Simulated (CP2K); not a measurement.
Consider formaldehyde at its PBE geometry (Å).

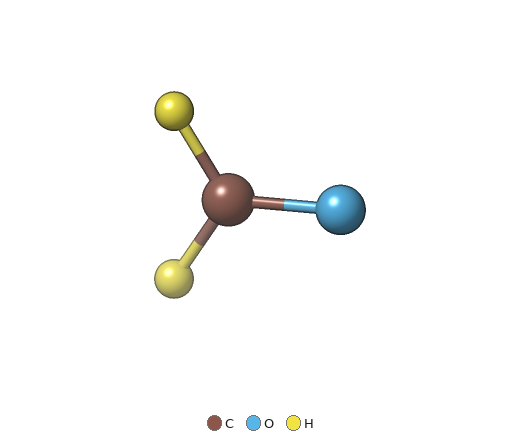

The molecule (carbon brown, oxygen blue, hydrogen yellow).

```xyz
4

C    -0.0099    0.0021   -0.0004
O     1.1825   -0.2369   -0.0011
H    -0.7726   -0.8121   -0.0002
H    -0.4000    1.0469    0.0017
```

Method: CP2K XAS_TDP, all-electron GAPW, PBEh(45%), aug-cc-pVTZ, TDA, GW2X-corrected core level, no relativity.

Predict the bright core excitations at the O K edge.

Leading lines: O2 529.22 eV. The leading line of an atom is its first one with 35 % of the strongest within 2.5 eV of its lowest line over the strength cut. Core ionisation energies at this level: O2 536.75 eV.

The first six lines of each atom computed with a strength over 0.0015:

```
            atom  energy (eV)  states  strength, one atom  above the computed threshold
O2 (bonded to C)       529.22       1              0.0500                              
                       537.62       1              0.0063                           yes
                       537.89       1              0.0098                           yes
                       538.28       1              0.0080                           yes
                       538.58       1              0.0058                           yes
                       539.41       1              0.0025                           yes
```

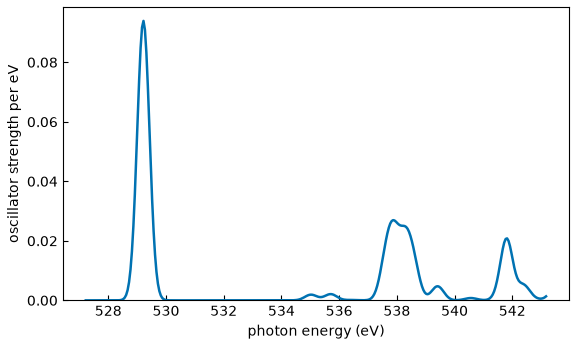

All atoms added, broadened by 0.5 eV.

Lines are vertical, at one geometry, with no vibrational structure. GW2X ionisation energies and lines can be off by 1 to 2 eV either way, and a good line position may hide errors that cancel. These values hold no scalar relativity, about 0.4 eV for O 1s. Rydberg lines, and the discretised continuum above threshold, depend on the basis and the box.

Measured cost: 11 s on 2 threads of Arm Neoverse V2, shared host (CP2K, core-level spectrum, PBEh(45%), all-electron, CH2O, 4 atoms, basis aug-cc-pVTZ).

[Banner, clock and machine lines of the logs are left out without a mark of their own.]

[Logs are printed without paths, hosts, clocks, repeated set-up lines and the standing remarks that a program may print on its own settings, such as how far it seeks lower states.]

[Hosts, paths, dates, database ids (printed as entryN), source tags and the programs' standing remarks are cut or masked in the printed files.]
